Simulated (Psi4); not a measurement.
# MgCl2 (SMILES [Cl][Mg][Cl]) at B3LYP/6-31G(d) (Cartesian functions)

What is the vertical singlet–triplet gap of MgCl2 at B3LYP/6-31G* (Cartesian functions)? 

The calculation is run with Psi4 1.11.

### 1 The structure to begin with

MgCl2: 3 atoms, total charge 0, spin state singlet. SMILES: `[Cl][Mg][Cl]`. The shape is that of a PBE0-D4/def2-TZVP optimisation.

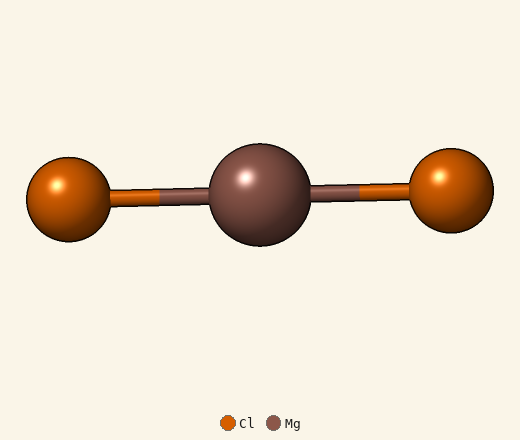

The structure, seen from a chosen angle (chlorine orange, magnesium brown).

### 2 Energy and gradient at B3LYP/6-31G(d) (Cartesian functions)

File input.json:

```json
{
  "schema_name": "qcschema_input",
  "schema_version": 1,
  "molecule": {
    "schema_name": "qcschema_molecule",
    "schema_version": 2,
    "symbols": ["Cl", "Mg", "Cl"],
    "geometry": [0.87721087, 3.86033253, 0.8866595, -0.0096376, -0.04006219, -0.00888171, -0.88836025, -3.94272459, -0.9025332],
    "molecular_charge": 0,
    "molecular_multiplicity": 1,
    "fix_symmetry": "c1",
    "fix_com": true,
    "fix_orientation": true
  },
  "driver": "gradient",
  "model": {
    "method": "b3lyp",
    "basis": "6-31G*"
  },
  "keywords": {
    "reference": "rks",
    "puream": false,
    "e_convergence": 1e-09,
    "d_convergence": 1e-08,
    "scf_type": "pk",
    "dft_radial_points": 99,
    "dft_spherical_points": 590,
    "scf_properties": ["DIPOLE", "LOWDIN_CHARGES", "MULLIKEN_CHARGES"]
  }
}
```

The run is started by

```
$ psi4 --qcschema input.json -n 1 --memory 1600MB
```

stdout:

```text
Psi4 1.11 release

gradient() will perform analytic gradient computation.

   => Loading Basis Set <=

    Name: 6-31G*
    Role: ORBITAL
    Keyword: BASIS

         ---------------------------------------------------------
                                   SCF
                              RKS Reference
                        1 Threads,   1525 MiB Core
         ---------------------------------------------------------

  ==> Geometry <==

    Molecular point group: c1
    Full point group: C1

    Geometry (in Bohr), charge = 0, multiplicity = 1:

       Center              X                  Y                   Z               Mass
    ------------   -----------------  -----------------  -----------------  -----------------
         CL           0.877210870000     3.860332530000     0.886659500000    34.968852682000
         MG          -0.009637600000    -0.040062190000    -0.008881710000    23.985041697000
         CL          -0.888360250000    -3.942724590000    -0.902533200000    34.968852682000

  Running in c1 symmetry.

  Rotational constants: A =  56759.33438  B =      0.05122  C =      0.05122 [cm^-1]
  Rotational constants: A = 1701602036.73055  B =   1535.65217  C =   1535.65080 [MHz]
  Nuclear repulsion =  134.789972198390842

  Charge       = 0
  Multiplicity = 1
  Electrons    = 46
  Nalpha       = 23
  Nbeta        = 23

  ==> Algorithm <==

  SCF Algorithm Type is PK.
  DIIS enabled.
  MOM disabled.
  Fractional occupation disabled.
  Guess Type is SAD.
  Energy threshold   = 1.00e-09
  Density threshold  = 1.00e-08
  Integral threshold = 1.00e-12

  ==> Primary Basis <==

  Basis Set: 6-31G*
    Blend: 6-31G*
    Number of shells: 24
    Number of basis functions: 57
    Number of Cartesian functions: 57
    Spherical Harmonics?: false
    Max angular momentum: 2

  ==> DFT Potential <==

   => LibXC <=

    Version 7.1.2

   => Composite Functional: B3LYP <=

    B3LYP Hyb-GGA Exchange-Correlation Functional

    Deriv               =              1
    GGA                 =           TRUE
    Meta                =          FALSE

    Exchange Hybrid     =           TRUE
    MP2 Hybrid          =          FALSE

   => Exchange Functionals <=

    0.0800   Slater exchange
    0.7200         Becke 88

   => Exact (HF) Exchange <=

    0.2000               HF

   => Correlation Functionals <=

    0.1900   Vosko, Wilk & Nusair (VWN5_RPA)
    0.8100   Lee, Yang & Parr

   => LibXC Density Thresholds  <==

    XC_HYB_GGA_XC_B3LYP:  1.00E-15

   => Molecular Quadrature <=

    Radial Scheme          =       TREUTLER
    Pruning Scheme         =           NONE
    Nuclear Scheme         =       TREUTLER

    Blocking Scheme        =         OCTREE
    BS radius alpha        =              1
    Pruning alpha          =              1
    Radial Points          =             99
    Spherical Points       =            590
    Total Points           =         166210
    Total Blocks           =           1385
    Max Points             =            256
    Max Functions          =             52
    Weights Tolerance      =       1.00E-15

  ==> Integral Setup <==

  Using in-core PK algorithm.
   Calculation information:
      Number of atoms:                   3
      Number of AO shells:              24
      Number of primitives:             81
      Number of atomic orbitals:        57
      Number of basis functions:        57

      Integral cutoff                 1.00e-12
      Number of threads:                 1

  Performing in-core PK
  Using 2734062 doubles for integral storage.
  We computed 36989 shell quartets total.
  Whereas there are 45150 unique shell quartets.

  ==> DiskJK: Disk-Based J/K Matrices <==

    J tasked:                  Yes
    K tasked:                  Yes
    wK tasked:                  No
    Memory [MiB]:              944
    Schwarz Cutoff:          1E-12

  Cached 100.0% of DFT collocation blocks in 0.195 [GiB].

  Minimum eigenvalue in the overlap matrix is 1.9273405457E-02.
  Reciprocal condition number of the overlap matrix is 3.7101021465E-03.
    Using symmetric orthogonalization.

  ==> Pre-Iterations <==

  SCF Guess: Superposition of Atomic Densities via on-the-fly atomic UHF (no occupation information).

   -------------------------
    Irrep   Nso     Nmo
   -------------------------
     A         57      57
   -------------------------
    Total      57      57
   -------------------------

  ==> Iterations <==

                        Total Energy        Delta E     RMS |[F,P]|

   @RKS iter SAD: -1120.22774497723731   -1.12023e+03   0.00000e+00
   @RKS iter   1: -1120.52555272356904   -2.97808e-01   7.19146e-03 DIIS/ADIIS
   @RKS iter   2: -1120.48948586221695    3.60669e-02   8.51949e-03 DIIS/ADIIS
   @RKS iter   3: -1120.62899630184734   -1.39510e-01   8.11955e-04 DIIS/ADIIS
   @RKS iter   4: -1120.63037342897724   -1.37713e-03   1.24846e-04 DIIS/ADIIS
   @RKS iter   5: -1120.63040122592884   -2.77970e-05   1.53834e-05 DIIS
   @RKS iter   6: -1120.63040174640810   -5.20479e-07   1.02367e-06 DIIS
   @RKS iter   7: -1120.63040174863158   -2.22349e-09   4.84999e-08 DIIS
   @RKS iter   8: -1120.63040174863863   -7.04858e-12   3.28354e-09 DIIS
  Energy and wave function converged.

  ==> Post-Iterations <==

   Electrons on quadrature grid:
      Ntotal   =   45.9999994316 ; deviation = -5.684e-07

    Orbital Energies [Eh]
    ---------------------

    Doubly Occupied:

       1A   -101.519791     2A   -101.519790     3A    -46.892733
       4A     -9.437628     5A     -9.437604     6A     -7.197064
       7A     -7.197000     8A     -7.193904     9A     -7.193904
      10A     -7.193884    11A     -7.193884    12A     -3.179321
      13A     -1.924813    14A     -1.924813    15A     -1.921109
      16A     -0.792053    17A     -0.788005    18A     -0.375768
      19A     -0.348841    20A     -0.321912    21A     -0.321912
      22A     -0.317492    23A     -0.317492

    Virtual:

      24A     -0.075616    25A     -0.016789    26A     -0.016789
      27A      0.049710    28A      0.110464    29A      0.133756
      30A      0.133757    31A      0.250326    32A      0.250326
      33A      0.269274    34A      0.269285    35A      0.274027
      36A      0.312605    37A      0.459922    38A      0.459923
      39A      0.467504    40A      0.483955    41A      0.531196
      42A      0.531197    43A      0.646218    44A      0.676029
      45A      0.882299    46A      0.885249    47A      0.885250
      48A      0.895840    49A      0.895841    50A      0.903850
      51A      0.903855    52A      1.039053    53A      1.039054
      54A      1.191364    55A      1.362734    56A      4.251096
      57A      4.296710

    Final Occupation by Irrep:
              A
    DOCC [    23 ]
    NA   [    23 ]
    NB   [    23 ]

  @RKS Final Energy: -1120.63040174863863

   => Energetics <=

    Nuclear Repulsion Energy =            134.7899721983908421
    One-Electron Energy =               -1819.9265495007566642
    Two-Electron Energy =                 623.4010871900580923
    DFT Exchange-Correlation Energy =     -58.8949116363309813
    Empirical Dispersion Energy =           0.0000000000000000
    VV10 Nonlocal Energy =                  0.0000000000000000
    Total Energy =                      -1120.6304017486386329

Computation Completed

Properties will be evaluated at   0.000000,   0.000000,   0.000000 [a0]

Properties computed using the SCF density matrix

 Multipole Moments:

 ------------------------------------------------------------------------------------
     Multipole            Electronic (a.u.)      Nuclear  (a.u.)        Total (a.u.)
 ------------------------------------------------------------------------------------

 L = 1.  Multiply by 2.5417464519 to convert [e a0] to [Debye]
 Dipole X            :          0.3010410           -0.3051907           -0.0041497
 Dipole Y            :          1.8825679           -1.8814113            0.0011566
 Dipole Z            :          0.3754681           -0.3764334           -0.0009653
 Magnitude           :                                                    0.0044147

 ------------------------------------------------------------------------------------
  Mulliken Charges: (a.u.)
   Center  Symbol    Alpha    Beta     Spin     Total
       1    CL     8.62905  8.62905  0.00000 -0.25811
       2    MG     5.74189  5.74189  0.00000  0.51622
       3    CL     8.62905  8.62905  0.00000 -0.25811

   Total alpha = 23.00000, Total beta = 23.00000, Total charge =  0.00000

  Lowdin Charges: (a.u.)
   Center  Symbol    Alpha    Beta     Spin     Total
       1    CL     8.56484  8.56484  0.00000 -0.12968
       2    MG     5.87033  5.87033  0.00000  0.25933
       3    CL     8.56483  8.56483  0.00000 -0.12965

  Total alpha = 23.00000, Total beta = 23.00000, Total charge =  0.00000

	total time  =          4 seconds =       0.07 minutes

         ------------------------------------------------------------
                                   SCF GRAD
         ------------------------------------------------------------

  ==> Geometry <==

    Molecular point group: c1
    Full point group: C1

    Geometry (in Bohr), charge = 0, multiplicity = 1:

       Center              X                  Y                   Z               Mass
    ------------   -----------------  -----------------  -----------------  -----------------
         CL           0.877210870000     3.860332530000     0.886659500000    34.968852682000
         MG          -0.009637600000    -0.040062190000    -0.008881710000    23.985041697000
         CL          -0.888360250000    -3.942724590000    -0.902533200000    34.968852682000

  Nuclear repulsion =  134.789972198390842

  ==> Basis Set <==

  Basis Set: 6-31G*
    Blend: 6-31G*
    Number of shells: 24
    Number of basis functions: 57
    Number of Cartesian functions: 57
    Spherical Harmonics?: false
    Max angular momentum: 2

  ==> DirectJKGrad: Integral-Direct SCF Gradients <==

    Gradient:                    1
    J tasked:                  Yes
    K tasked:                  Yes
    wK tasked:                  No
    Integrals threads:           1
    Schwarz Cutoff:          1E-12

  ==> DFT Potential <==

   => LibXC <=

    Version 7.1.2

   => Composite Functional: B3LYP <=

    B3LYP Hyb-GGA Exchange-Correlation Functional

    Deriv               =              1
    GGA                 =           TRUE
    Meta                =          FALSE

    Exchange Hybrid     =           TRUE
    MP2 Hybrid          =          FALSE

   => Exchange Functionals <=

    0.0800   Slater exchange
    0.7200         Becke 88

   => Exact (HF) Exchange <=

    0.2000               HF

   => Correlation Functionals <=

    0.1900   Vosko, Wilk & Nusair (VWN5_RPA)
    0.8100   Lee, Yang & Parr

   => LibXC Density Thresholds  <==

    XC_HYB_GGA_XC_B3LYP:  1.00E-15

   => Molecular Quadrature <=

    Radial Scheme          =       TREUTLER
    Pruning Scheme         =           NONE
    Nuclear Scheme         =       TREUTLER

    Blocking Scheme        =         OCTREE
    BS radius alpha        =              1
    Pruning alpha          =              1
    Radial Points          =             99
    Spherical Points       =            590
    Total Points           =         166210
    Total Blocks           =           1385
    Max Points             =            256
    Max Functions          =             52
    Weights Tolerance      =       1.00E-15

  -Total Gradient:
     Atom            X                  Y                   Z
    ------   -----------------  -----------------  -----------------
       1       -0.001346705581    -0.006003734567    -0.001373344780
       2       -0.000022054139     0.000005605063    -0.000005220188
       3        0.001368905391     0.005998088406     0.001378598778

	total time  =          1 seconds =       0.02 minutes

    Psi4 run time: 0:00:05.54
```

The result, in JSON:

```text
{
 "driver": "gradient",
 "model": {
  "method": "b3lyp",
  "basis": "6-31G*"
 },
 "success": true,
 "return_result": [-0.0013467055809668407, -0.0060037345670727466, -0.001373344779832364, -2.2054139074296813e-05, 5.605062769340925e-06, -5.220187904872218e-06, 0.0013689053914692113, 0.005998088405771443, 0.0013785987779543138],
 "properties": {
  "calcinfo_nbasis": 57,
  "calcinfo_nmo": 57,
  "calcinfo_nalpha": 23,
  "calcinfo_nbeta": 23,
  "calcinfo_natom": 3,
  "nuclear_repulsion_energy": 134.78997219839084,
  "return_energy": -1120.6304017486386,
  "return_gradient": [-0.0013467055809668407, -0.0060037345670727466, -0.001373344779832364, -2.2054139074296813e-05, 5.605062769340925e-06, -5.220187904872218e-06, 0.0013689053914692113, 0.005998088405771443, 0.0013785987779543138],
  "scf_one_electron_energy": -1819.9265495007567,
  "scf_two_electron_energy": 623.4010871900581,
  "scf_xc_energy": -58.89491163633098,
  "scf_dipole_moment": [-0.004149698914632349, 0.0011566373812004205, -0.0009652798638924986],
  "scf_total_energy": -1120.6304017486386,
  "scf_total_gradient": [-0.0013467055809668407, -0.0060037345670727466, -0.001373344779832364, -2.2054139074296813e-05, 5.605062769340925e-06, -5.220187904872218e-06, 0.0013689053914692113, 0.005998088405771443, 0.0013785987779543138],
  "scf_iterations": 8
 }
}
```

It took 6.9 s on 1 thread of AMD EPYC 7B13 (Zen 3), shared host; peak memory 0.43 GiB.

(Continued in part 2 of 2.)
